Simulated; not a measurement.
# Br on Mg(0001): change of the work function, part 2 of 4

Aim: the work function of Mg(0001) at several coverages of Br (fcc site), and the dipole that each adsorbate carries.

Plane-wave DFT, PBE, built-in PAW.

So far, work function, upper face (eV): step 2 (the clean slab) 3.79.

### 3. Adsorbate added, k-mesh 4×4×1, coverage 0.111 ML

System of this step: Br/Mg(0001). The cell holds 37 atoms: 36 Mg and 1 Br. Cell: a = 9.630 Å, b = 9.630 Å, c = 27.796 Å, α = 90.0°, β = 90.0°, γ = 60.0°. Vacuum lies along c.

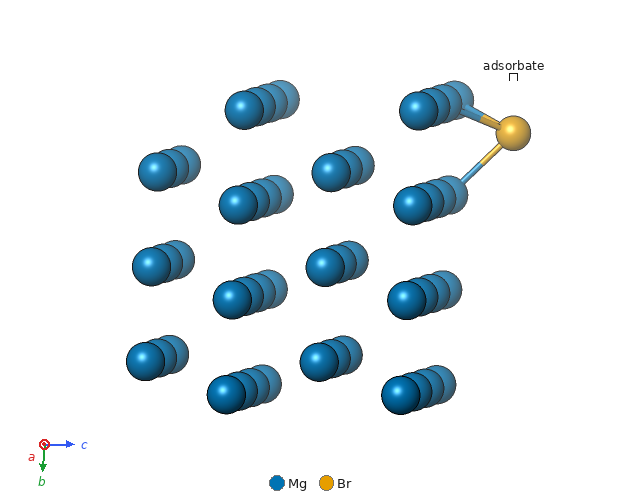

The cell of this step (magnesium blue, bromine orange). Bonds to atoms that aren't drawn are left out. Some periodic images of atoms are drawn too.

The clean slab as it ended is repeated in the plane and the adsorbate is set on one face; the cell's size fixes the coverage, and the k-mesh shrinks with it to keep the sampling density about even. Adsorbate and upper layers relax, since the dipole depends on the height.

Input file input.yaml:

```yaml
crystal:
  lattice:
    - [9.6299999999, 0.0, 0.0]
    - [4.815, 8.3398246384, 0.0]
    - [0.0, 0.0, 27.7956185763]
  atoms:
    - { symbol: Mg, position: [0.2222222222, 0.2222222222, 0.3237920385] }
    - { symbol: Mg, position: [0.0, 0.0, 0.41756653] }
    - { symbol: Mg, position: [0.2222222222, 0.2222222222, 0.511524413] }
    - { symbol: Mg, position: [0.0, 0.0, 0.6061475747] }
    - { symbol: Mg, position: [0.2222222222, 0.5555555556, 0.3237920385] }
    - { symbol: Mg, position: [0.0, 0.3333333333, 0.41756653] }
    - { symbol: Mg, position: [0.2222222222, 0.5555555556, 0.511524413] }
    - { symbol: Mg, position: [0.0, 0.3333333333, 0.6061475747] }
    - { symbol: Mg, position: [0.2222222222, 0.8888888889, 0.3237920385] }
    - { symbol: Mg, position: [0.0, 0.6666666667, 0.41756653] }
    - { symbol: Mg, position: [0.2222222222, 0.8888888889, 0.511524413] }
    - { symbol: Mg, position: [0.0, 0.6666666667, 0.6061475747] }
    - { symbol: Mg, position: [0.5555555556, 0.2222222222, 0.3237920385] }
    - { symbol: Mg, position: [0.3333333333, 0.0, 0.41756653] }
    - { symbol: Mg, position: [0.5555555556, 0.2222222222, 0.511524413] }
    - { symbol: Mg, position: [0.3333333333, 0.0, 0.6061475747] }
    - { symbol: Mg, position: [0.5555555556, 0.5555555556, 0.3237920385] }
    - { symbol: Mg, position: [0.3333333333, 0.3333333333, 0.41756653] }
    - { symbol: Mg, position: [0.5555555556, 0.5555555556, 0.511524413] }
    - { symbol: Mg, position: [0.3333333333, 0.3333333333, 0.6061475747] }
    - { symbol: Mg, position: [0.5555555556, 0.8888888889, 0.3237920385] }
    - { symbol: Mg, position: [0.3333333333, 0.6666666667, 0.41756653] }
    - { symbol: Mg, position: [0.5555555556, 0.8888888889, 0.511524413] }
    - { symbol: Mg, position: [0.3333333333, 0.6666666667, 0.6061475747] }
    - { symbol: Mg, position: [0.8888888889, 0.2222222222, 0.3237920385] }
    - { symbol: Mg, position: [0.6666666667, 0.0, 0.41756653] }
    - { symbol: Mg, position: [0.8888888889, 0.2222222222, 0.511524413] }
    - { symbol: Mg, position: [0.6666666667, 0.0, 0.6061475747] }
    - { symbol: Mg, position: [0.8888888889, 0.5555555556, 0.3237920385] }
    - { symbol: Mg, position: [0.6666666667, 0.3333333333, 0.41756653] }
    - { symbol: Mg, position: [0.8888888889, 0.5555555556, 0.511524413] }
    - { symbol: Mg, position: [0.6666666667, 0.3333333333, 0.6061475747] }
    - { symbol: Mg, position: [0.8888888889, 0.8888888889, 0.3237920385] }
    - { symbol: Mg, position: [0.6666666667, 0.6666666667, 0.41756653] }
    - { symbol: Mg, position: [0.8888888889, 0.8888888889, 0.511524413] }
    - { symbol: Mg, position: [0.6666666667, 0.6666666667, 0.6061475747] }
    - { symbol: Br, position: [0.1111111111, 0.1111111111, 0.6762079615] }
kpoints:
  mp_grid: { grid: [4, 4, 1] }
hamiltonian:
  xc: pbe
scf:
  occupations: { method: fermi_dirac, width: 0.1 }
  convergence: { dr2_threshold: 1.0e-08 }
efield:
  axis: 3
  dipole_correction: true
  ramp_position: 0.97
  ramp_width: 0.06
relax:
  f_tol: 0.02
  max_steps: 60
  constraints:
    - { sites: [0, 1, 4, 5, 8, 9, 12, 13, 16, 17, 20, 21, 24, 25, 28, 29, 32, 33] }
output:
  write_potential: true
  write_density: true
  volumetric_format: npy
```

On the command line:

```bash
> dft run input.yaml --threads 4 --pin off --max-ram 16384MiB --backend cpu --events-out ev --progress --plain --runs-dir out
```

Numbers of over 12 decimals in the logs are rounded to 6 here.

Output:

```text
[...]
Crystal: 37 atoms, lattice volume = 2232.336 Å³
Basis set: ecut = 420 eV, 43479 PW (Γ), exchange–correlation on 144×144×384 points (8 copies of the dense FFT grid, shifted against one another)
Bands: 221, of which v1, the nominal top of the filled ones, is band 184 counted from 1 (183 counted from 0)
Symmetry: 6 space group operations
[...]
k-points: 4 of 16 (time reversal used)
[...]
SCF iter   1: F=—  HF=-72036.786538 eV  |F-HF|=—  |Δ(HF+E_count)|=         —  Δρ=8.23e-4  dr2=1.30e-1  ethr=1.77e-3  p=-0.057 e·Å  D=-4.62e-3 V/Å  ΔV_dip=0.13 eV  dr2_dipole=2.91e-2  V_vac-E_F(+/−)=3.89/3.76 eV  ⟨swp⟩=17.0  Hψ=5478  notcnv=0  defer=5
[...]
SCF iter   8: F=-72036.780790 eV  HF=-72036.780790 eV  |F-HF|=1.99e-9  |Δ(HF+E_count)|=   1.77e-8  Δρ=1.52e-7  dr2=1.06e-9  ethr=2.72e-12  p=-0.053 e·Å  D=-4.32e-3 V/Å  ΔV_dip=0.12 eV  dr2_dipole=4.26e-11  V_vac-E_F(+/−)=3.88/3.76 eV  ⟨swp⟩=9.0  Hψ=4754  notcnv=0
SCF 1 converged in 8 iterations: F = -72036.780790 eV  dr2 = 1.06e-9
[...]
relax step   1: F+E_penalty+E_count = -72036.78078967 eV  Δ(F+E_penalty+E_count) = +0.000e0 eV  max|allowed force component| = 4.102e-1 eV/Å  Δτ_max = 0.0000 Å  (8 SCF iters, accepted)
[...]
SCF iter   7: F=-72036.839529 eV  HF=-72036.839529 eV  |F-HF|=6.78e-9  |Δ(HF+E_count)|=   5.39e-8  Δρ=3.61e-7  dr2=4.93e-9  ethr=2.72e-12  p=-0.081 e·Å  D=-6.55e-3 V/Å  ΔV_dip=0.18 eV  dr2_dipole=7.75e-10  V_vac-E_F(+/−)=3.95/3.76 eV  ⟨swp⟩=10.0  Hψ=5198  notcnv=0
SCF 2 converged in 7 iterations: F = -72036.839529 eV  dr2 = 4.93e-9
relax step   2: F+E_penalty+E_count = -72036.83952873 eV  Δ(F+E_penalty+E_count) = -5.874e-2 eV  max|allowed force component| = 5.981e-2 eV/Å  Δτ_max = 0.0596 Å  (7 SCF iters, accepted)
SCF iter   1: F=—  HF=-72036.841917 eV  |F-HF|=—  |Δ(HF+E_count)|=         —  Δρ=1.35e-4  dr2=1.27e-3  ethr=5.94e-6  p=-0.081 e·Å  D=-6.55e-3 V/Å  ΔV_dip=0.18 eV  dr2_dipole=1.40e-5  V_vac-E_F(+/−)=3.95/3.76 eV  ⟨swp⟩=4.0  Hψ=1693  notcnv=0  defer=8
[...]
SCF iter   7: F=-72036.842106 eV  HF=-72036.842106 eV  |F-HF|=2.10e-9  |Δ(HF+E_count)|=   2.34e-8  Δρ=1.18e-7  dr2=4.94e-10  ethr=2.72e-12  p=-0.087 e·Å  D=-7.03e-3 V/Å  ΔV_dip=0.20 eV  dr2_dipole=5.37e-11  V_vac-E_F(+/−)=3.96/3.76 eV  ⟨swp⟩=9.0  Hψ=4991  notcnv=0
SCF 3 converged in 7 iterations: F = -72036.842106 eV  dr2 = 4.94e-10
relax step   3: F+E_penalty+E_count = -72036.84210606 eV  Δ(F+E_penalty+E_count) = -2.577e-3 eV  max|allowed force component| = 3.195e-3 eV/Å  Δτ_max = 0.0179 Å  (7 SCF iters, accepted)
NSCF: frozen V_eff on 4 k-points
[...]
SCF converged after 7 iterations
Free energy (F): -72036.842106 eV
[...]
Internal energy: -72036.198569 eV  (E = F + TS)
E sigma→0 (E₀):  -72036.520338 eV
Entropy (-TS):   -0.643537 eV (-17.393 meV/atom)
Fermi energy:    -0.165556 eV
Dipole field:    D = -0.007034 V/Å  (p = -0.086781 e·Å, saw-weighted, corrected)
Work function:   Φ+ = 3.9592 eV   Φ− = 3.7636 eV
[...]
--- Forces (eV/Å), atoms counted from 1 ---
  atom   1  Mg     0.00602091     0.00347617    -0.03273156
  atom   2  Mg     0.00454433     0.00262367     0.07663777
  atom   3  Mg     0.00002390     0.00001380     0.00039341
  atom   4  Mg    -0.00059538    -0.00034375     0.00319467
  atom   5  Mg     0.00423735    -0.00244644    -0.03636691
  atom   6  Mg    -0.00000000    -0.00524734     0.07663777
  atom   7  Mg    -0.00040966     0.00023652     0.00070683
  atom   8  Mg     0.00000000     0.00068749     0.00319467
  atom   9  Mg    -0.00000000    -0.00695235    -0.03273156
  atom  10  Mg    -0.02390533     0.01380175    -0.01700970
  atom  11  Mg    -0.00000000    -0.00002760     0.00039341
  atom  12  Mg     0.00096416    -0.00055666    -0.00058217
  atom  13  Mg     0.00000000     0.00489287    -0.03636691
  atom  14  Mg    -0.00454433     0.00262367     0.07663777
  atom  15  Mg    -0.00000000    -0.00047304     0.00070683
  atom  16  Mg     0.00059538    -0.00034375     0.00319467
  atom  17  Mg    -0.00423735    -0.00244644    -0.03636691
  atom  18  Mg    -0.01379136    -0.00796245     0.03397572
  atom  19  Mg     0.00040966     0.00023652     0.00070683
  atom  20  Mg    -0.00196756    -0.00113597    -0.00064613
  atom  21  Mg    -0.00095603     0.00055196    -0.02680539
  atom  22  Mg     0.00000000     0.01592489     0.03397572
  atom  23  Mg     0.00058879    -0.00033994     0.00028192
  atom  24  Mg     0.00000000     0.00227194    -0.00064613
  atom  25  Mg    -0.00602091     0.00347617    -0.03273156
  atom  26  Mg    -0.00000000    -0.02760350    -0.01700970
  atom  27  Mg    -0.00002390     0.00001380     0.00039341
  atom  28  Mg     0.00000000     0.00111331    -0.00058217
  atom  29  Mg    -0.00000000    -0.00110392    -0.02680539
  atom  30  Mg     0.01379136    -0.00796245     0.03397572
  atom  31  Mg     0.00000000     0.00067988     0.00028192
  atom  32  Mg     0.00196756    -0.00113597    -0.00064613
  atom  33  Mg     0.00095603     0.00055196    -0.02680539
  atom  34  Mg     0.02390533     0.01380175    -0.01700970
  atom  35  Mg    -0.00058879    -0.00033994     0.00028192
  atom  36  Mg    -0.00096416    -0.00055666    -0.00058217
  atom  37  Br    -0.00000000     0.00000000    -0.00312973
  max |Σ_I F_I| component: 1.57e-5 eV/Å
--- Band table (eV) ---
  k-point 0: bands = [... 180 lower, -0.4595, -0.4595, -0.3130, 0.1993, 0.1993, 0.2092, 0.2207, 0.2207, ... 33 higher]
  k-point 1: bands = [... 180 lower, -0.3436, -0.2410, -0.1247, -0.0482, -0.0448, 0.1417, 0.4729, 0.5570, ... 33 higher]
  k-point 2: bands = [... 180 lower, -0.5914, -0.4098, -0.0731, -0.0647, -0.0593, -0.0432, 0.1057, 0.2424, ... 33 higher]
  k-point 3: bands = [... 180 lower, -0.7698, -0.6574, -0.4047, -0.3385, -0.2112, -0.1290, -0.0786, 0.0989, ... 33 higher]
--- Relaxed structure (3 steps of the walk, 3 accepted, 0 SCFs on fresh bases) ---
  F+E_penalty+E_count = -72036.84210606 eV   max|allowed force component| = 3.195e-3 eV/Å
  atoms:
    - { symbol: Mg, position: [0.222222, 0.222222, 0.323792] }
    - { symbol: Mg, position: [1.1111101403313757e-11, 1.1111101403313755e-11, 0.417567] }
    - { symbol: Mg, position: [0.221734, 0.221734, 0.512870] }
    - { symbol: Mg, position: [-0.0041164, -0.0041164, 0.607152] }
    - { symbol: Mg, position: [0.222222, 0.555556, 0.323792] }
    - { symbol: Mg, position: [1.1111112030448567e-11, 0.333333, 0.417567] }
    - { symbol: Mg, position: [0.222251, 0.555541, 0.509910] }
    - { symbol: Mg, position: [-0.0041164, 0.341566, 0.607152] }
    - { symbol: Mg, position: [0.222222, 0.888889, 0.323792] }
    - { symbol: Mg, position: [-2.2222168549745902e-11, 0.666667, 0.417567] }
    - { symbol: Mg, position: [0.221734, 0.889865, 0.512870] }
    - { symbol: Mg, position: [0.00110797, 0.666113, 0.605608] }
    - { symbol: Mg, position: [0.555556, 0.222222, 0.323792] }
    - { symbol: Mg, position: [0.333333, 1.1111101403313755e-11, 0.417567] }
    - { symbol: Mg, position: [0.555541, 0.222251, 0.509910] }
    - { symbol: Mg, position: [0.341566, -0.0041164, 0.607152] }
    - { symbol: Mg, position: [0.555556, 0.555556, 0.323792] }
    - { symbol: Mg, position: [0.333333, 0.333333, 0.417567] }
    - { symbol: Mg, position: [0.555541, 0.555541, 0.509910] }
    - { symbol: Mg, position: [0.335474, 0.335474, 0.603752] }
    - { symbol: Mg, position: [0.555556, 0.888889, 0.323792] }
    - { symbol: Mg, position: [0.333333, 0.666667, 0.417567] }
    - { symbol: Mg, position: [0.556382, 0.888476, 0.510927] }
    - { symbol: Mg, position: [0.335474, 0.662385, 0.603752] }
    - { symbol: Mg, position: [0.888889, 0.222222, 0.323792] }
    - { symbol: Mg, position: [0.666667, -2.222223468803194e-11, 0.417567] }
    - { symbol: Mg, position: [0.889865, 0.221734, 0.512870] }
    - { symbol: Mg, position: [0.666113, 0.00110797, 0.605608] }
    - { symbol: Mg, position: [0.888889, 0.555556, 0.323792] }
    - { symbol: Mg, position: [0.666667, 0.333333, 0.417567] }
    - { symbol: Mg, position: [0.888476, 0.556382, 0.510927] }
    - { symbol: Mg, position: [0.662385, 0.335474, 0.603752] }
    - { symbol: Mg, position: [0.888889, 0.888889, 0.323792] }
    - { symbol: Mg, position: [0.666667, 0.666667, 0.417567] }
    - { symbol: Mg, position: [0.888476, 0.888476, 0.510927] }
    - { symbol: Mg, position: [0.666113, 0.666113, 0.605608] }
    - { symbol: Br, position: [0.111111, 0.111111, 0.678351] }
```

It took 3.2 min on 4 threads of Arm Neoverse V1, shared host; peak memory 7.9 GiB; 9.8 min of CPU time.

This run has no spin polarisation although its electron count is odd.

The steps of the relaxation:

```
step  energy less that of the first step (eV)  largest force component (eV/Å)
   1                                   0.0000                          0.4102
   2                                  -0.0587                          0.0598
   3                                  -0.0613                          0.0032
```

The run keeps the 6 symmetry operations that it works with, so distortions that break them were not tested.

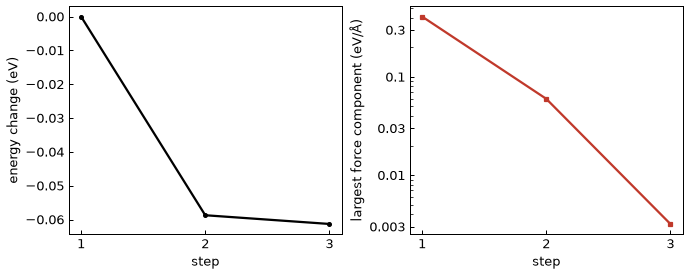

Energy and largest force along the relaxation.

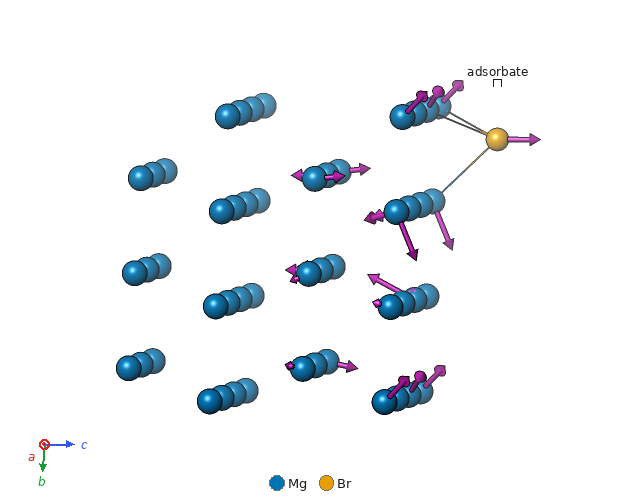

Displacements in the relaxation, exaggerated; the longest in the cell stands for 0.08 Å. Bonds to atoms that aren't drawn are left out. Some periodic images of atoms are drawn too.

The atoms that moved most (Å):

```
atom      dx      dy      dz  length
Mg32  -0.031   0.018  -0.067   0.076
Mg24   0.000  -0.036  -0.067   0.076
Mg20   0.031   0.018  -0.067   0.076
 Mg4  -0.059  -0.034   0.028   0.074
Mg16   0.059  -0.034   0.028   0.074
 Mg8   0.000   0.069   0.028   0.074
Br37   0.000   0.000   0.060   0.060
Mg19   0.000   0.000  -0.045   0.045
```

Final coordinates:

```xyz
37
Lattice="9.6300 0.0000 0.0000 4.8150 8.3398 0.0000 0.0000 0.0000 27.7956" Properties=species:S:1:pos:R:3
Mg    3.2100    1.8533    9.0000
Mg    0.0000    0.0000   11.6065
Mg    3.2029    1.8492   14.2556
Mg   -0.0595   -0.0343   16.8762
Mg    4.8150    4.6332    9.0000
Mg    1.6050    2.7799   11.6065
Mg    4.8152    4.6331   14.1733
Mg    1.6050    2.8486   16.8762
Mg    6.4200    7.4132    9.0000
Mg    3.2100    5.5599   11.6065
Mg    6.4200    7.4213   14.2556
Mg    3.2180    5.5553   16.8333
Mg    6.4200    1.8533    9.0000
Mg    3.2100    0.0000   11.6065
Mg    6.4200    1.8535   14.1733
Mg    3.2695   -0.0343   16.8762
Mg    8.0250    4.6332    9.0000
Mg    4.8150    2.7799   11.6065
Mg    8.0248    4.6331   14.1733
Mg    4.8459    2.7978   16.7817
Mg    9.6300    7.4132    9.0000
Mg    6.4200    5.5599   11.6065
Mg    9.6360    7.4097   14.2015
Mg    6.4200    5.5242   16.7817
Mg    9.6300    1.8533    9.0000
Mg    6.4200    0.0000   11.6065
Mg    9.6371    1.8492   14.2556
Mg    6.4200    0.0092   16.8333
Mg   11.2350    4.6332    9.0000
Mg    8.0250    2.7799   11.6065
Mg   11.2350    4.6401   14.2015
Mg    7.9941    2.7978   16.7817
Mg   12.8400    7.4132    9.0000
Mg    9.6300    5.5599   11.6065
Mg   12.8340    7.4097   14.2015
Mg    9.6220    5.5553   16.8333
Br    1.6050    0.9266   18.8552
```

This step gave:

```
energy at zero smearing        : -72036.5203 eV
work function, upper face      : 3.959 eV
work function, lower face      : 3.764 eV
dipole along the normal        : -0.08678 e·Å
step between the vacuum levels : 0.1955 eV
```

Running mean over 2.60652 Å of the planar mean; the ramp of the sawtooth is left out. Table of electron's electrostatic potential energy less the Fermi level by z:

```
z (Å)  electron's electrostatic potential energy less the Fermi level (eV)
    4                                                                 3.76
    5                                                                 3.75
    6                                                                 3.61
    7                                                                 2.57
    8                                                                -2.11
    9                                                                -4.03
   10                                                                -4.04
   11                                                                -4.02
   12                                                                -4.01
   13                                                                -4.03
   14                                                                -4.01
   15                                                                -3.98
   16                                                                -4.03
   17                                                                -4.10
   18                                                                -2.04
   19                                                                 2.01
   20                                                                 3.18
   21                                                                 3.89
   22                                                                 3.96
   23                                                                 3.96
   24                                                                 3.96
```

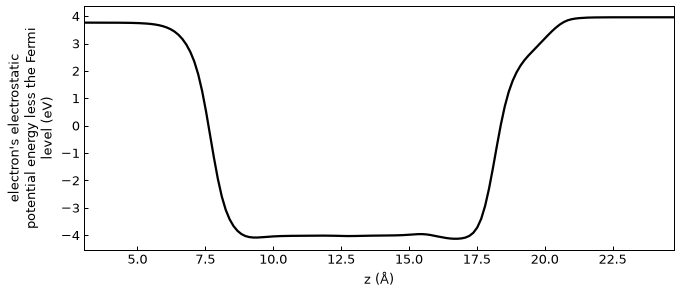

Electron's electrostatic potential energy less the Fermi level against z.

The relaxation took 3 steps and lowered the energy by 0.061 eV; the largest force on the free atoms ends at 0.0032 eV/Å.

The covered face has 3.96 eV, +0.17 eV against the clean one; the bare back face has moved by -0.03 eV, a measure of how thin the slab is.

[end of part 2 of 4]

[Logs are printed without paths, hosts, clocks, repeated set-up lines and the standing remarks that a program may print on its own settings, such as how far it seeks lower states.]

[Hosts, paths, dates, database ids (printed as entryN), source tags and the programs' standing remarks are cut or masked in the printed files.]

[Maps of the electrostatic potential energy from the program leave out the sawtooth potential of an applied field or a dipole correction, so their vacuum need not be flat; planar profiles and work functions include it.]
